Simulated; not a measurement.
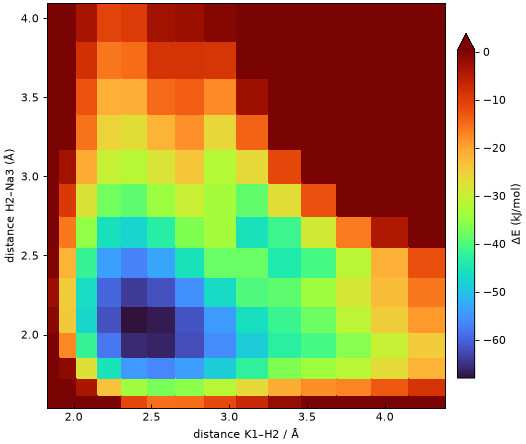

Energy landscape of the system K + HNa, spin multiplicity 2. 
- First axis: distance K1–H2. Second axis: distance H2–Na3.
- Nothing is relaxed (the angle K1–H2–Na3 is fixed at 100 degrees).
- The scan uses a 14 × 14 grid.
- Energies are in kJ/mol, from K far from the relaxed HNa (each part in its own basis).
- Energies and slopes of some neighbouring points disagree (a jump in structure or state, or too coarse a mesh). The D4 coefficients can switch as the alkali atoms part, which puts small steps into the map.
- Level of theory: UKS PBE0-D4/def2-SVPD.

The picture shows one coloured cell a grid point, one colour for all values above the top of the scale. 

**Describe this landscape.**

The lowest grid point is at distance K1–H2 = 2.391 Å, distance H2–Na3 = 2.095 Å, −68 kJ/mol from K far from the relaxed HNa (each part in its own basis). Some other grid points that lie below all their computed neighbours, which need not make them true minima: distance K1–H2 = 3.149 Å, distance H2–Na3 = 2.649 Å (22 kJ/mol higher). The highest grid point, distance K1–H2 = 4.272 Å, distance H2–Na3 = 3.976 Å, lies 174 kJ/mol above the lowest.

Each point was launched as `dft run input.yaml --threads 1 --pin off --max-ram 2560MiB --backend cpu --events-out ev --progress --plain --runs-dir out`. Time for the 196 points that were run: 45 min on 1 thread of Arm Neoverse N1, with other jobs on the host.
